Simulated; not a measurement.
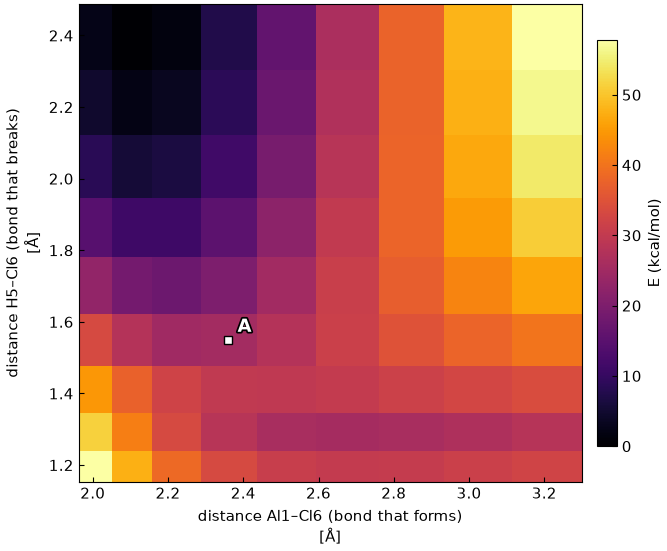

The reacting system CH₅AlCl₂ (fragments CH₄AlCl + ClH where the first distance is long, CH₃AlCl₂ + H₂ where the second is long). The first coordinate is: distance Al1–Cl6 (bond that forms); the second: distance H5–Cl6 (bond that breaks). Relaxed at each point: all other coordinates. Grid: 9 × 9 points. Points are written as (first, second). Energies: kcal/mol, counted from the lowest grid point. Energies and slopes of some neighbouring points disagree (a jump in structure or state, or too coarse a mesh). The reference is spin-restricted, so regions where a bond is pulled apart into radicals lie too high. The calculation used RKS PBE0-D4/def2-SVP.

Drawn: one coloured cell a grid point, the point A.

Is A at rest? If not, where is it pushed?

A, at (2.359 Å, 1.549 Å), is not a stationary point. The computed force is 12 kcal/mol for each Å towards smaller values of the first coordinate and 34 kcal/mol for each Å towards larger values of the second coordinate.

Run time: the run behind this (9 atoms in its input) took 17 min on one thread of Arm Neoverse V2. Launch command: `dft run input.yaml --threads 1 --pin off --max-ram 2560MiB --backend cpu --events-out ev --progress --plain --runs-dir out`. The host was shared, so the time is rough. The program was a development build.
